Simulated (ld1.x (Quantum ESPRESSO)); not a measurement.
# A TM potential for Os, from input to tests

Aim: build the potential from the settings below, then test how well it stands in for the atom: other configurations, scattering, ghost states and the plane-wave cutoff that it needs.

The numbers are computed with ld1.x (Quantum ESPRESSO) 7.5 (LDA (PW92), scalar-relativistic, spin-unpolarised reference atom).

### Step 1. The atom and the settings

Typed settings, in words:

```json
{
  "element": "osmium (Os, Z = 76)",
  "type": "norm-conserving Troullier–Martins (Kleinman–Bylander form)",
  "frozen core": "[Xe] 4f14",
  "valence charge": "8",
  "reference configuration": "5d7 6s1 6p0",
  "partial waves": "6s (bound): rc 2.40 bohr; 6p (bound, empty): rc 3.20 bohr; 5d (bound): rc 1.85 bohr",
  "local potential": "the d channel",
  "core correction": "Bessel-smoothed model core, default radius (core density twice the valence density)"
}
```

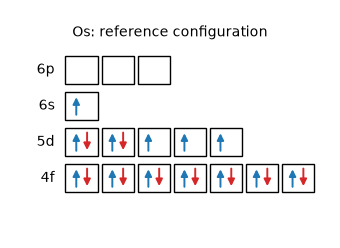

The outer shells as boxes. The arrows follow Hund's rule for the drawing; the calculation itself is spin-unpolarised.

### Step 2. Generation

File Os.in:

```
 &input
   title='Os', zed=76., rel=1, dft='PW', iswitch=3,
   config='[Xe] 4f14 5d7 6s1 6p0',
   nld=3, rlderiv=3.50, eminld=-2.0, emaxld=5.0, deld=0.02
 /
 &inputp
   pseudotype=2, tm=.true., lloc=2,
   nlcc=.true., new_core_ps=.true.,
   file_pseudopw='Os.UPF', file_wfcaegen='ae.wfc', file_wfcncgen='nc.wfc', file_beta='beta', file_chi='chi'
 /
3
6S  1  0   1.00   0.00  2.40  2.40  0.0
6P  2  1   0.00   0.00  3.20  3.20  0.0
5D  3  2   7.00   0.00  1.85  1.85  0.0
 &test
   configts(1)='5d7 6s1 6p0'
 /
```

Command:

```console
$ ld1.x < Os.in > Os.out
```

Output in Os.out (without the banner and most projector matrices):

```text
     Program LD1 v.7.5
     --------------------------- All-electron run ----------------------------

     Os
     scalar relativistic calculation

     atomic number is 76.00
     dft =PW   lsd =0 sic =0 latt =0  beta=0.20 tr2=1.0E-14
     Exchange-correlation= PW
                           (   1   4   0   0   0   0   0)
     mesh =1275 r(mesh) =  98.91557 a.u. xmin = -7.00 dx = 0.01250
     1 Ry =  13.60569312 eV, c = 137.03599908

     n l     nl                  e(Ry)          e(Ha)          e(eV)
     1 0     1S 1( 2.00)     -5425.4852     -2712.7426    -73817.4871
     2 0     2S 1( 2.00)      -944.8405      -472.4203    -12855.2099
     2 1     2P 1( 6.00)      -822.9619      -411.4810    -11196.9676
     3 0     3S 1( 2.00)      -219.7103      -109.8552     -2989.3112
     3 1     3P 1( 6.00)      -183.9322       -91.9661     -2502.5248
     4 0     4S 1( 2.00)       -46.1773       -23.0887      -628.2749
     4 1     4P 1( 6.00)       -34.4387       -17.2193      -468.5620
     3 2     3D 1(10.00)      -143.9094       -71.9547     -1957.9874
     5 0     5S 1( 2.00)        -6.5789        -3.2895       -89.5105
     5 1     5P 1( 6.00)        -3.5918        -1.7959       -48.8686
     4 2     4D 1(10.00)       -19.8678        -9.9339      -270.3145
     4 3     4F 1(14.00)        -3.6672        -1.8336       -49.8953
     5 2     5D 1( 7.00)        -0.3621        -0.1810        -4.9262
     6 0     6S 1( 1.00)        -0.4184        -0.2092        -5.6929
     6 1     6P 1( 0.00)        -0.0814        -0.0407        -1.1069

     final scf error:  5.4E-15 reached in  31 iterations

     Etot =  -34488.005115 Ry,  -17244.002558 Ha, -469233.214020 eV

     Ekin =   38224.787061 Ry,   19112.393531 Ha,  520074.722449 eV
     Encl =  -85511.782300 Ry,  -42755.891150 Ha,-1163447.068373 eV
     Eh   =   13455.910323 Ry,    6727.955161 Ha,  183076.986539 eV
     Exc  =    -656.920199 Ry,    -328.460100 Ha,   -8937.854635 eV

     normalization and overlap integrals

     s(1S/1S) =  1.000000  <r> =   0.0177  <r2> =    0.0004  r(max) =   0.0110
     s(2S/2S) =  1.000000  <r> =   0.0749  <r2> =    0.0066  r(max) =   0.0636
     s(2P/2P) =  1.000000  <r> =   0.0673  <r2> =    0.0055  r(max) =   0.0520
     s(3S/3S) =  1.000000  <r> =   0.1940  <r2> =    0.0431  r(max) =   0.1794
     s(3P/3P) =  1.000000  <r> =   0.1947  <r2> =    0.0439  r(max) =   0.1772
     s(4S/4S) =  1.000000  <r> =   0.4320  <r2> =    0.2107  r(max) =   0.4042
     s(4P/4P) =  1.000000  <r> =   0.4597  <r2> =    0.2404  r(max) =   0.4250
     s(3D/3D) =  1.000000  <r> =   0.1763  <r2> =    0.0364  r(max) =   0.1450
     s(5S/5S) =  1.000000  <r> =   1.0064  <r2> =    1.1381  r(max) =   0.9110
     s(5P/5P) =  1.000000  <r> =   1.1735  <r2> =    1.5626  r(max) =   1.0323
     s(4D/4D) =  1.000000  <r> =   0.4892  <r2> =    0.2771  r(max) =   0.4357
     s(4F/4F) =  1.000000  <r> =   0.5568  <r2> =    0.3828  r(max) =   0.4042
     s(5D/5D) =  1.000000  <r> =   1.8983  <r2> =    4.4294  r(max) =   1.3761
     s(6S/6S) =  1.000000  <r> =   3.0584  <r2> =   10.7376  r(max) =   2.5075
     s(6P/6P) =  1.000000  <r> =   4.8366  <r2> =   27.8304  r(max) =   3.6942

     ------------------------ End of All-electron run ------------------------

     --------------------- Generating NC pseudopotential ---------------------

      Generating local pot.: lloc=2, matching radius rcloc =   1.8500

      Computing core charge for nlcc:

       r > 1.28 : true rho core
      Core charge pseudized with two Bessel functions
      Integrated core pseudo-charge :  17.62

      Wfc   6S  rcut= 2.385  Using Troullier-Martins method

      Wfc   6P  rcut= 3.220  Using Troullier-Martins method

     ------------------- End of pseudopotential generation -------------------

     [... the all-electron block is printed once more ...]


     Computing logarithmic derivative in   3.49221
     Computing logarithmic derivative in   3.49221
     Computing the partial wave expansion
     R is outside the sphere for l=    0 j= 0.00
     R is outside the sphere for l=    1 j= 0.00
       no projector for channel:   2

     ---------------------- Testing the pseudopotential ----------------------

     Os
     scalar relativistic calculation

     atomic number is 76.00   valence charge is  8.00
     dft =PW   lsd =0 sic =0 latt =0  beta=0.20 tr2=1.0E-14
     mesh =1275 r(mesh) =  98.91557 xmin = -7.00 dx = 0.01250

     n l     nl             e AE (Ry)        e PS (Ry)    De AE-PS (Ry)
     3 2     5D   1( 7.00)       -0.36207       -0.36207        0.00000
     1 0     6S   1( 1.00)       -0.41842       -0.41842        0.00000
     2 1     6P   1( 0.00)       -0.08136       -0.08136       -0.00000

     eps = 5.8E-15  iter = 10

     Etot =  -34488.005115 Ry,  -17244.002558 Ha, -469233.214020 eV
     Etotps =   -65.245861 Ry,     -32.622931 Ha,    -887.715168 eV

     Ekin =      26.179582 Ry,      13.089791 Ha,     356.191357 eV
     Encl =     -77.013100 Ry,     -38.506550 Ha,   -1047.816608 eV
     Ehrt =      28.742346 Ry,      14.371173 Ha,     391.059543 eV
     Ecxc =     -43.624931 Ry,     -21.812466 Ha,    -593.547429 eV
     (Ecc =     -34.466745 Ry,     -17.233373 Ha,    -468.943959 eV)
     Epseu=       0.470242 Ry,       0.235121 Ha,       6.397969 eV

     ---------------------- End of pseudopotential test ----------------------
```

Run time: 2.7 s. Hardware: 1 thread of Neoverse-V1, shared host. This counts the later configuration tests of the new file too.

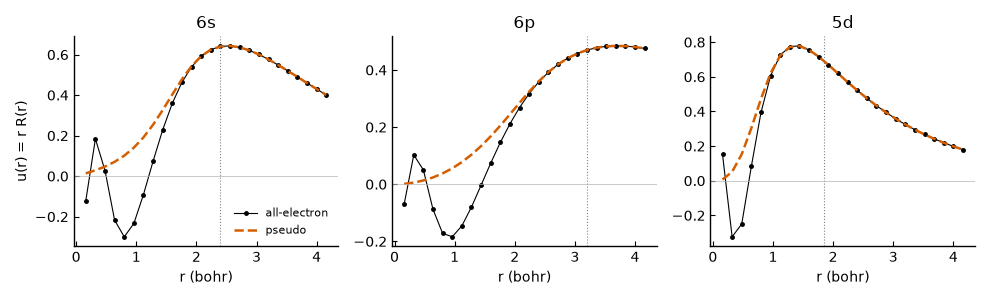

All-electron and pseudo partial waves (6s, 6p, 5d), with the matching radii dotted. The curves join 26 sampled radii, too few to resolve the innermost nodes.

### Step 3. Testing the new file in other configurations

File Os.test.in:

```
 &input
   title='Os', zed=76., rel=1, dft='PW', iswitch=2,
   config='[Xe] 4f14 5d7 6s1 6p0'
 /
 &test
   file_pseudo='Os.UPF', nconf=10,
   configts(1)='5d7 6s1 6p0',
   configts(2)='5d6 6s2 6p0',
   configts(3)='5d6 6s1 6p0',
   configts(4)='5d6 6s0 6p0',
   configts(5)='5d6 6s0 6p1',
   configts(6)='5d5 6s2 6p1',
   configts(7)='5d6 6s1 6p1',
   configts(8)='5d6 6s0 6p2',
   configts(9)='5d7 6s1 6p0', lsdts(9)=1,
   configts(10)='5d6 6s2 6p0', lsdts(10)=1
 /
```

Command:

```console
$ ld1.x < Os.test.in > Os.test.out
```

Os.test.out, the pseudopotential blocks, each with the warnings that came before it:

```text
     ---------------------- Testing the pseudopotential ----------------------

     Os
     scalar relativistic calculation

     atomic number is 76.00   valence charge is  8.00
     dft =PW   lsd =0 sic =0 latt =0  beta=0.20 tr2=1.0E-14
     mesh =1275 r(mesh) =  98.91557 xmin = -7.00 dx = 0.01250

     n l     nl             e AE (Ry)        e PS (Ry)    De AE-PS (Ry)
     3 2     5D   1( 7.00)       -0.36207       -0.36207        0.00000
     1 0     6S   1( 1.00)       -0.41842       -0.41842        0.00000
     2 1     6P   1( 0.00)       -0.08136       -0.08136       -0.00000

     eps = 5.8E-15  iter = 10

     Etot =  -34488.005115 Ry,  -17244.002558 Ha, -469233.214020 eV
     Etotps =   -65.245861 Ry,     -32.622931 Ha,    -887.715168 eV

     Ekin =      26.179582 Ry,      13.089791 Ha,     356.191357 eV
     Encl =     -77.013100 Ry,     -38.506550 Ha,   -1047.816608 eV
     Ehrt =      28.742346 Ry,      14.371173 Ha,     391.059543 eV
     Ecxc =     -43.624931 Ry,     -21.812466 Ha,    -593.547429 eV
     (Ecc =     -34.466745 Ry,     -17.233373 Ha,    -468.943959 eV)
     Epseu=       0.470242 Ry,       0.235121 Ha,       6.397969 eV

     ---------------------- End of pseudopotential test ----------------------

     Warning: n=2, l=1 expected 0 nodes, found 1
     ---------------------- Testing the pseudopotential ----------------------

     Os
     [...]
     n l     nl             e AE (Ry)        e PS (Ry)    De AE-PS (Ry)
     3 2     5D   1( 6.00)       -0.47492       -0.48013        0.00521  !
     1 0     6S   1( 2.00)       -0.46884       -0.46663       -0.00222
     2 1     6P   1( 0.00)       -0.10237       -0.13239        0.03002  !

     eps = 6.5E-16  iter =  9

     Etot =  -34488.030947 Ry,  -17244.015474 Ha, -469233.565485 eV
     Etotps =   -65.268608 Ry,     -32.634304 Ha,    -888.024657 eV
     dEtot_ae =      -0.025832 Ry
     dEtot_ps =      -0.022747 Ry,   Delta E=      -0.003085 Ry

     [...]
     ---------------------- End of pseudopotential test ----------------------

     ---------------------- Testing the pseudopotential ----------------------

     Os
     [...]
     n l     nl             e AE (Ry)        e PS (Ry)    De AE-PS (Ry)
     3 2     5D   1( 6.00)       -1.05852       -1.06285        0.00433
     1 0     6S   1( 1.00)       -0.98983       -0.98879       -0.00104
     2 1     6P   1( 0.00)       -0.53660       -0.53660        0.00000

     eps = 4.9E-15  iter =  9

     Etot =  -34487.306565 Ry,  -17243.653282 Ha, -469223.709761 eV
     Etotps =   -64.545696 Ry,     -32.272848 Ha,    -878.188938 eV
     dEtot_ae =       0.698550 Ry
     dEtot_ps =       0.700165 Ry,   Delta E=      -0.001615 Ry

     [...]
     ---------------------- End of pseudopotential test ----------------------

     ---------------------- Testing the pseudopotential ----------------------

     Os
     [...]
     n l     nl             e AE (Ry)        e PS (Ry)    De AE-PS (Ry)
     3 2     5D   1( 6.00)       -1.70725       -1.71152        0.00427
     1 0     6S   1( 0.00)       -1.55618       -1.55779        0.00161
     2 1     6P   1( 0.00)       -1.02423       -1.02423        0.00000

     eps = 6.6E-15  iter =  9

     Etot =  -34486.036814 Ry,  -17243.018407 Ha, -469206.433923 eV
     Etotps =   -63.275417 Ry,     -31.637709 Ha,    -860.905911 eV
     dEtot_ae =       1.968301 Ry
     dEtot_ps =       1.970444 Ry,   Delta E=      -0.002143 Ry

     [...]
     ---------------------- End of pseudopotential test ----------------------

     BEWARE! Errors in PS-KS equations
     Warning: n=1, l=0 expected 0 nodes, found 1
     ---------------------- Testing the pseudopotential ----------------------

     Os
     [...]
     n l     nl             e AE (Ry)        e PS (Ry)    De AE-PS (Ry)
     3 2     5D   1( 6.00)       -1.16298       -1.71152        0.54854  !
     1 0     6S   1( 0.00)       -1.06564       -1.38534        0.31969  !
     2 1     6P   1( 1.00)       -0.59926       -0.59926        0.00000

     eps = 6.4E-15  iter = 17

     Etot =  -34486.847492 Ry,  -17243.423746 Ha, -469217.463762 eV
     Etotps =   -63.874679 Ry,     -31.937340 Ha,    -869.059286 eV
     dEtot_ae =       1.157623 Ry
     dEtot_ps =       1.371182 Ry,   Delta E=      -0.213559 Ry

     [...]
     ---------------------- End of pseudopotential test ----------------------

     BEWARE! Errors in PS-KS equations
     ---------------------- Testing the pseudopotential ----------------------

     Os
     [...]
     n l     nl             e AE (Ry)        e PS (Ry)    De AE-PS (Ry)
     3 2     5D   1( 5.00)       -0.72348       -1.22377        0.50029  !
     1 0     6S   1( 2.00)       -0.61070       -1.05991        0.44922  !
     2 1     6P   1( 1.00)       -0.18804       -0.18804        0.00000

     eps = 5.2E-15  iter = 39

     Etot =  -34487.578628 Ry,  -17243.789314 Ha, -469227.411366 eV
     Etotps =   -64.616000 Ry,     -32.308000 Ha,    -879.145466 eV
     dEtot_ae =       0.426487 Ry
     dEtot_ps =       0.629861 Ry,   Delta E=      -0.203374 Ry

     [...]
     ---------------------- End of pseudopotential test ----------------------

     BEWARE! Errors in PS-KS equations
     ---------------------- Testing the pseudopotential ----------------------

     Os
     [...]
     n l     nl             e AE (Ry)        e PS (Ry)    De AE-PS (Ry)
     3 2     5D   1( 6.00)       -0.59599       -1.06285        0.46685  !
     1 0     6S   1( 1.00)       -0.55869       -0.98879        0.43010  !
     2 1     6P   1( 1.00)       -0.16791       -0.16791        0.00000

     eps = 9.0E-15  iter = 22

     Etot =  -34487.653086 Ry,  -17243.826543 Ha, -469228.424427 eV
     Etotps =   -64.713602 Ry,     -32.356801 Ha,    -880.473405 eV
     dEtot_ae =       0.352029 Ry
     dEtot_ps =       0.532260 Ry,   Delta E=      -0.180231 Ry

     [...]
     ---------------------- End of pseudopotential test ----------------------

     BEWARE! Errors in PS-KS equations
     Warning: n=3, l=2 expected 0 nodes, found 1
     ---------------------- Testing the pseudopotential ----------------------

     Os
     [...]
     n l     nl             e AE (Ry)        e PS (Ry)    De AE-PS (Ry)
     3 2     5D   1( 6.00)       -0.70053       -1.71152        1.01099  !
     1 0     6S   1( 0.00)       -0.63259       -0.63259        0.00000
     2 1     6P   1( 2.00)       -0.21715       -0.21715        0.00000

     eps = 9.8E-15  iter = 30

     Etot =  -34487.249860 Ry,  -17243.624930 Ha, -469222.938255 eV
     Etotps =   -63.709725 Ry,     -31.854863 Ha,    -866.814973 eV
     dEtot_ae =       0.755255 Ry
     dEtot_ps =       1.536136 Ry,   Delta E=      -0.780881 Ry

     [...]
     ---------------------- End of pseudopotential test ----------------------

     ---------------------- Testing the pseudopotential ----------------------

     Os
     [...]
     n l     nl             e AE (Ry)        e PS (Ry)    De AE-PS (Ry)
     3 2     5D   1( 5.00)       -0.41162       -0.41172        0.00010
     1 0     6S   1( 1.00)       -0.45824       -0.45940        0.00116
     2 1     6P   1( 0.00)       -0.10073       -0.10125        0.00052
     3 2     5D   2( 2.00)       -0.27813       -0.27705       -0.00109
     1 0     6S   2( 0.00)       -0.35091       -0.34900       -0.00191
     2 1     6P   2( 0.00)       -0.04854       -0.04777       -0.00077

     eps = 1.9E-15  iter = 10

     Etot =  -34488.130947 Ry,  -17244.065474 Ha, -469234.926054 eV
     Etotps =   -65.373472 Ry,     -32.686736 Ha,    -889.451401 eV
     dEtot_ae =      -0.125832 Ry
     dEtot_ps =      -0.127611 Ry,   Delta E=       0.001779 Ry

     [...]
     ---------------------- End of pseudopotential test ----------------------

     ---------------------- Testing the pseudopotential ----------------------

     Os
     [...]
     n l     nl             e AE (Ry)        e PS (Ry)    De AE-PS (Ry)
     3 2     5D   1( 5.00)       -0.53772       -0.54321        0.00549  !
     1 0     6S   1( 1.00)       -0.50492       -0.50510        0.00019
     2 1     6P   1( 0.00)       -0.11667       -0.11667        0.00000
     3 2     5D   2( 1.00)       -0.38067       -0.38574        0.00507  !
     1 0     6S   2( 1.00)       -0.41881       -0.41487       -0.00393
     2 1     6P   2( 0.00)       -0.08546       -0.08328       -0.00219

     eps = 8.9E-16  iter =  9

     Etot =  -34488.187070 Ry,  -17244.093535 Ha, -469235.689643 eV
     Etotps =   -65.425286 Ry,     -32.712643 Ha,    -890.156365 eV
     dEtot_ae =      -0.181955 Ry
     dEtot_ps =      -0.179425 Ry,   Delta E=      -0.002530 Ry

     [...]
     ---------------------- End of pseudopotential test ----------------------
```

4 tests gave no usable energy difference (5d6 6s0 6p1; 5d5 6s2 6p1; 5d6 6s1 6p1; 5d6 6s0 6p2).

Energies count from the reference configuration 5d7 6s1 6p0; the error is all-electron less pseudo. Spin-polarised rows fill open shells by Hund's rule and count from the unpolarised reference. A star marks tests that logged a warning.

```csv
valence configuration,charge,ΔE all-electron (eV),error AE − PS (meV)
5d6 6s2 6p0 *,0,-0.351,-42
5d6 6s1 6p0,+1,9.504,-22
5d6 6s0 6p0,+2,26.780,-29
5d7 6s1 6p0 (spin-polarised),0,-1.712,+24
5d6 6s2 6p0 (spin-polarised),0,-2.476,-34
```

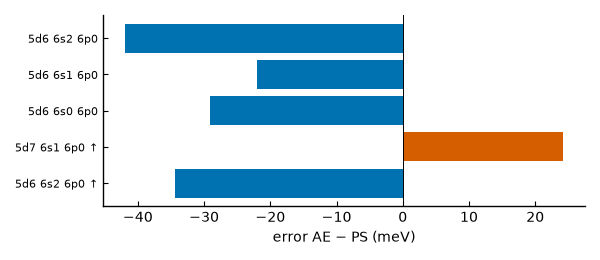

Error of the potential in each test configuration; ↑ marks spin-polarised tests.

### Step 4. Scattering by logarithmic derivatives

Taken from the files of the generation run. The phase is arctan(r·u′/u) with u = r·R, unwrapped, with energies in Ry. A pole is an energy at which the radial function vanishes at the test radius. The pseudo phase is shifted by a multiple of π to meet the all-electron one at the reference energy. Levels narrower than the energy grid can be missing from the poles. The last column is the largest difference on the grid between −1 and +1 Ry.

| channel | radius (bohr) | reference (Ry) | poles AE | poles PS | window around the reference with phases within 0.05 rad (Ry) | largest difference near zero (rad) |
| --- | --- | --- | --- | --- | --- | --- |
| s | 3.49 | -0.42 | 0.23, 4.81 | 0.23, 4.07 | below 1.6 | 0.007 |
| p | 3.49 | -0.08 | 1.21 | -0.71, 1.23 | -0.6 to 2.9 | 3.106 |
| d | 3.49 | -0.36 | -0.24, 2.99 | -0.24, 2.97 | below 4.9 | 0.004 |

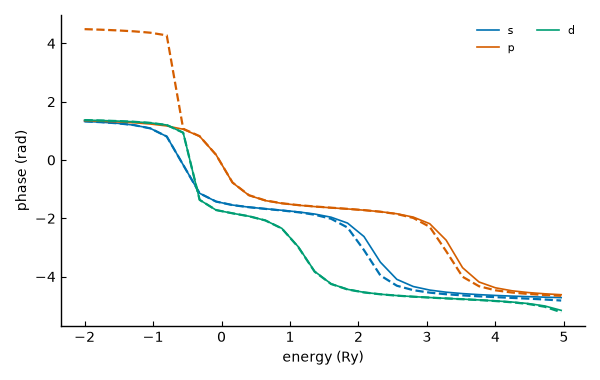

All-electron (solid) and pseudo (dashed) phases against energy.

### Step 5. Cutoff and ghost test in a Bessel basis

A separate test, outside the generator: the pseudo-atom's Hamiltonian at the reference potential is diagonalised in spherical Bessel functions j_l(qr) that vanish at 20 bohr, with q² up to the cutoff.

All-electron valence levels (Ry): 6s -0.4184, 6p -0.0814, 5d -0.3621. The lowest levels of each channel (Ry) by cutoff; the last column sums, over occupied levels, occupation times the distance from the level at 400 Ry. A positive value at high cutoff is not a bound level.

| cutoff (Ry) | s #1 | s #2 | p #1 | p #2 | d #1 | f #1 | Σ f·Δε (mRy) |
| --- | --- | --- | --- | --- | --- | --- | --- |
| 8 | -1.7634 | -0.4126 | -0.0813 | 0.0541 | -0.0126 | 0.1131 | 2452.1 |
| 12 | -3.2296 | -0.4155 | -0.0814 | 0.0541 | -0.1458 | 0.1131 | 1516.7 |
| 15 | -3.6651 | -0.4170 | -0.2068 | -0.0813 | -0.2124 | 0.1131 | 1049.3 |
| 21 | -4.1080 | -0.4183 | -0.5646 | -0.0813 | -0.3215 | 0.1131 | 283.9 |
| 30 | -4.1651 | -0.4183 | -0.7013 | -0.0813 | -0.3563 | 0.1131 | 40.4 |
| 35 | -4.1665 | -0.4184 | -0.7115 | -0.0813 | -0.3609 | 0.1131 | 8.2 |
| 40 | -4.1666 | -0.4184 | -0.7130 | -0.0813 | -0.3619 | 0.1131 | 1.2 |
| 45 | -4.1668 | -0.4184 | -0.7133 | -0.0813 | -0.3620 | 0.1131 | 0.5 |
| 55 | -4.1673 | -0.4184 | -0.7134 | -0.0813 | -0.3620 | 0.1131 | 0.3 |
| 400 | -4.1676 | -0.4184 | -0.7137 | -0.0813 | -0.3621 | 0.1131 | 0.0 |

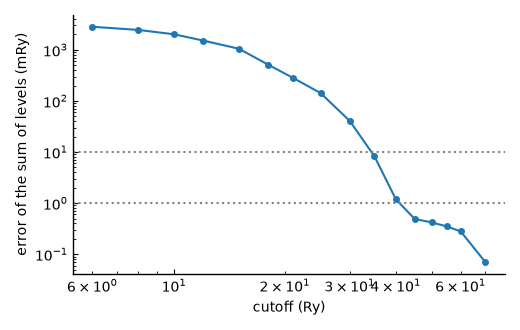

Occupation-weighted error of the valence levels against the cutoff; the dotted lines mark 10 and 1 mRy.

The sum stays within 10 mRy from 35 Ry and within 1 mRy from 45 Ry. The sum leaves out empty levels, which can need more. Ghost test: ghost states, bound below the all-electron valence or empty levels of the same l: s at -56.7 eV, p at -9.7 eV.

### Step 6. Summary of results

| quantity | value |
| --- | --- |
| cutoffs for 10 and 1 mRy, occupied levels | 35 Ry and 45 Ry |
| bound ghosts | s at -56.70 eV, p at -9.71 eV |
| largest test error (AE − PS), unpolarised tests | -42 meV, for 5d6 6s2 6p0 (one of 5 tests with a warning) (4 tests unsolved) |
| largest phase difference near zero energy, channels read | 3.106 rad |

In words: It has a bound ghost (s, p), a state that the atom doesn't have, and that rules the file out. By total energies transferability is fair where solved: the largest error is 42 meV on 0.4 eV, for 5d6 6s2 6p0. Of the tests 4 gave no usable energy difference, which is a warning in itself. By its cutoff, 35 Ry for the looser tolerance, it is soft on the atom at that tolerance. The slowest occupied level is 5d: taken alone it needs 40 Ry to come within 1 mRy, against 18 Ry for 6s. Of the channels read, p scatters worst near zero energy, by up to 3.11 rad. A step near π is an extra or missing state, not a misfit of shape. The pseudo curves have a pole with no partner nearby in the atom's: p at -0.71 Ry. These are tests on the free atom; a crystal test is still owed.
